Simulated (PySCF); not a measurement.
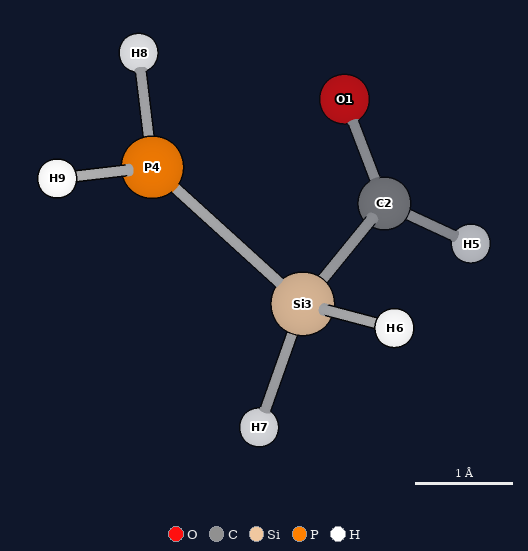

Fig. 1: The input geometry (ball-and-stick view, seen at a tilt; atoms are numbered from 1 in the order of the input). Bond lengths as drawn: C–H 1.11 Å, C–O 1.20 Å, C–Si 1.91 Å, H–P 1.35 Å, H–Si 1.47 Å and P–Si 2.15 Å.

## Saddle-point search, with input and output: CH₅OPSi

CH₅OPSi, SMILES O=C[SiH2]P, computed with PBE0-D3(BJ)/def2-SVP saddle search from the GFN2-xTB point and Hessian, gas phase (PySCF 2.14.0).

## What the program printed
```
step      E/eV     max force
  0    -20311.86730   1.4534
  1    -20311.99746   0.5433
  2    -20312.01489   0.3414
  3    -20312.01872   0.1650
  4    -20312.01832   0.1847
  5    -20312.01971   0.0170
  6    -20312.01970   0.0073
```

## Trajectory as extended XYZ (Å, eV, eV/Å), 7 frames, from step=0 to step=6
```
9
Properties=species:S:1:pos:R:3:forces:R:3 step=0 energy=-20311.86730
O    -0.7779    1.8329   -0.2391    0.0710   0.3100  -0.0200
C    -1.3216    0.7610   -0.2071   -0.0510   0.0950  -0.0140
Si   -0.3424   -0.8660    0.0367    0.4300   0.3980   0.0120
P     1.6011    0.0490    0.1684   -0.5550  -0.6140  -0.0050
H    -2.4226    0.7026   -0.3212   -0.5450  -0.0280  -0.0570
H    -0.5466   -1.7465   -1.1214   -0.1400  -0.3770  -0.3370
H    -0.8029   -1.5446    1.2555   -0.2150  -0.3170   0.3570
H     1.8229    1.3730    0.0802   -0.0970   1.4440  -0.1330
H     2.7900   -0.5612    0.3479    1.1010  -0.9120   0.1960
9
Properties=species:S:1:pos:R:3:forces:R:3 step=1 energy=-20311.99746
O    -0.8575    1.8734   -0.2534   -0.0040   0.0200  -0.0040
C    -1.3544    0.7769   -0.2120    0.0250   0.2230  -0.0170
Si   -0.3164   -0.8278    0.0360    0.1020   0.0430   0.0070
P     1.6595    0.0270    0.1767   -0.1520  -0.1160  -0.0050
H    -2.4640    0.6689   -0.3206   -0.1860  -0.0560  -0.0150
H    -0.5503   -1.7343   -1.1169   -0.0440  -0.1440  -0.1630
H    -0.8055   -1.5340    1.2476   -0.0810  -0.1150   0.1710
H     1.8377    1.3892    0.0810   -0.0490   0.5170  -0.0490
H     2.8509   -0.6394    0.3616    0.3890  -0.3720   0.0740
9
Properties=species:S:1:pos:R:3:forces:R:3 step=2 energy=-20312.01489
O    -0.9342    1.9030   -0.2773   -0.0710  -0.1980   0.0130
C    -1.3876    0.7877   -0.2166   -0.0400   0.1130  -0.0150
Si   -0.3005   -0.7995    0.0339   -0.0050   0.1200  -0.0090
P     1.6913    0.0425    0.1803    0.1090  -0.3210   0.0400
H    -2.5021    0.6200   -0.3069    0.0920   0.0630   0.0010
H    -0.5303   -1.7138   -1.1276   -0.0070  -0.0270  -0.0110
H    -0.7884   -1.5159    1.2530   -0.0100  -0.0240   0.0130
H     1.9092    1.4137    0.0883    0.0070   0.1260  -0.0110
H     2.8427   -0.7376    0.3729   -0.0740   0.1480  -0.0200
9
Properties=species:S:1:pos:R:3:forces:R:3 step=3 energy=-20312.01872
O    -0.9170    1.9003   -0.2741   -0.0030   0.0020  -0.0010
C    -1.3799    0.7912   -0.2158    0.0190   0.0120   0.0020
Si   -0.3046   -0.8044    0.0337    0.0320  -0.0500   0.0080
P     1.6972    0.0154    0.1829   -0.1160   0.1150  -0.0230
H    -2.4930    0.6380   -0.3077    0.0070   0.0040  -0.0020
H    -0.5425   -1.7182   -1.1281   -0.0140  -0.0080  -0.0010
H    -0.7993   -1.5213    1.2511   -0.0140  -0.0070   0.0000
H     1.8621    1.3993    0.0824    0.0140  -0.0030   0.0020
H     2.8771   -0.7003    0.3755    0.0750  -0.0660   0.0150
9
Properties=species:S:1:pos:R:3:forces:R:3 step=4 energy=-20312.01832
O    -0.8833    1.8895   -0.2617    0.0110   0.0250  -0.0010
C    -1.3624    0.7867   -0.2131   -0.0370  -0.0040  -0.0050
Si   -0.3039   -0.8204    0.0361   -0.0700   0.0060  -0.0100
P     1.6808    0.0337    0.1788    0.1420  -0.1150   0.0270
H    -2.4764    0.6535   -0.3155   -0.0110  -0.0070  -0.0010
H    -0.5561   -1.7356   -1.1232    0.0330   0.0130   0.0010
H    -0.8108   -1.5380    1.2496    0.0320   0.0130   0.0060
H     1.8436    1.4173    0.0770   -0.0080   0.0000  -0.0010
H     2.8685   -0.6868    0.3721   -0.0930   0.0700  -0.0160
9
Properties=species:S:1:pos:R:3:forces:R:3 step=5 energy=-20312.01971
O    -0.9030    1.8961   -0.2626    0.0080   0.0150  -0.0010
C    -1.3736    0.7898   -0.2149   -0.0060  -0.0110   0.0000
Si   -0.3059   -0.8118    0.0355    0.0070  -0.0020   0.0000
P     1.6882    0.0250    0.1801    0.0040   0.0000   0.0010
H    -2.4864    0.6460   -0.3184   -0.0060  -0.0010  -0.0010
H    -0.5453   -1.7278   -1.1246   -0.0020  -0.0010   0.0000
H    -0.8008   -1.5285    1.2534   -0.0040  -0.0010   0.0010
H     1.8573    1.4081    0.0804    0.0000   0.0020   0.0000
H     2.8697   -0.6968    0.3711   -0.0010  -0.0010   0.0010
9
Properties=species:S:1:pos:R:3:forces:R:3 step=6 energy=-20312.01970
O    -0.9050    1.8964   -0.2665   -0.0010  -0.0050   0.0000
C    -1.3746    0.7895   -0.2151    0.0040   0.0050  -0.0010
Si   -0.3048   -0.8110    0.0350   -0.0070  -0.0020   0.0010
P     1.6896    0.0251    0.1807    0.0000  -0.0010   0.0010
H    -2.4878    0.6444   -0.3145    0.0010   0.0000  -0.0010
H    -0.5456   -1.7268   -1.1251    0.0020   0.0000   0.0000
H    -0.8021   -1.5278    1.2522    0.0020   0.0010   0.0000
H     1.8600    1.4081    0.0817   -0.0010   0.0010   0.0000
H     2.8703   -0.6979    0.3716    0.0000   0.0000   0.0010
```

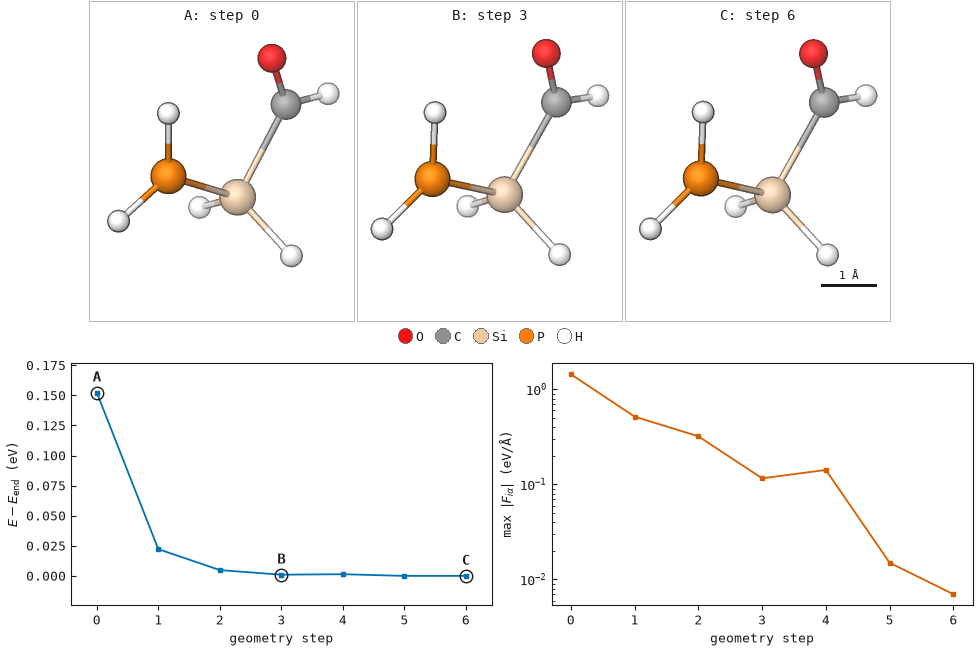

Fig. 2: Frames of the saddle-point search (ball-and-stick view, seen at a tilt) above the curves, on which the letters mark them (steps are counted from 0).

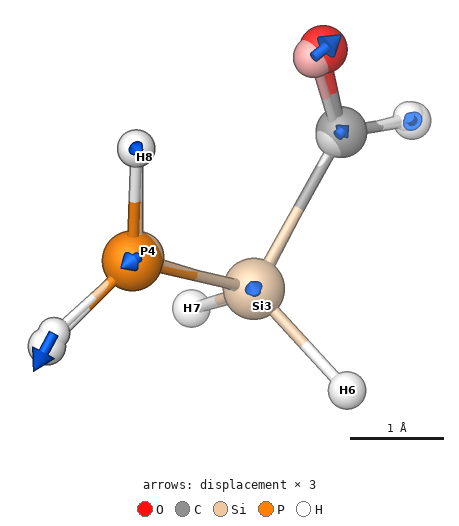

Fig. 3: Start (faint) and end (solid) with the displacements as blue arrows, magnified 3 times (ball-and-stick view, seen at a tilt). The two geometries are laid on each other by the best rigid fit. The largest move after the best rigid fit is that of H9, 0.16 Å. Largest moves by element: H 0.16 Å, O 0.14 Å, P 0.09 Å, Si 0.07 Å, C 0.06 Å. Among the contacts that change: P4–H8 1.345 → 1.397 Å, Si3–H6 1.469 → 1.498 Å, C2–Si3 1.915 → 1.941 Å, C2–H5 1.108 → 1.127 Å. Among the angles that change: H8–P4–H9 108.0° → 114.8°, C2–Si3–P4 96.2° → 101.4°, Si3–P4–H8 124.3° → 119.3°. The energy falls by 0.152 eV in 6 geometry steps. The largest force component goes from 1.4 to 0.007 eV/Å. (Atoms are counted from 1 in the order of the input.)

This output came from the following input.

## Input file
```
{"job": {"xc": "PBE0", "basis": "def2-SVP", "kind": "refine"}, "charge": 0, "multiplicity": 1}
O     -0.777926     1.832856    -0.239081
C     -1.321563     0.760982    -0.207063
Si    -0.342375    -0.866021     0.036679
P      1.601087     0.048976     0.168365
H     -2.422601     0.702594    -0.321194
H     -0.546613    -1.746545    -1.121382
H     -0.802915    -1.544620     1.255524
H      1.822910     1.373008     0.080205
H      2.789996    -0.561230     0.347947
```

The first line tells a small driver script what to run in PySCF; the rest is the geometry in Å.

Command:
```bash
OMP_NUM_THREADS=1 python <driver script> task.json out
```

## Results in brief

```json
{"quantity": "outcome", "value": "converged"}
{"quantity": "total energy", "value": "−746.452962 hartree"}
{"quantity": "hardware", "value": "1 CPU thread, shared host"}
{"quantity": "wall time", "value": "21 s"}
{"quantity": "peak memory", "value": "0.45 GiB"}
```

Hardware used: one thread of AMD EPYC 7B13. The machine was shared with other jobs.
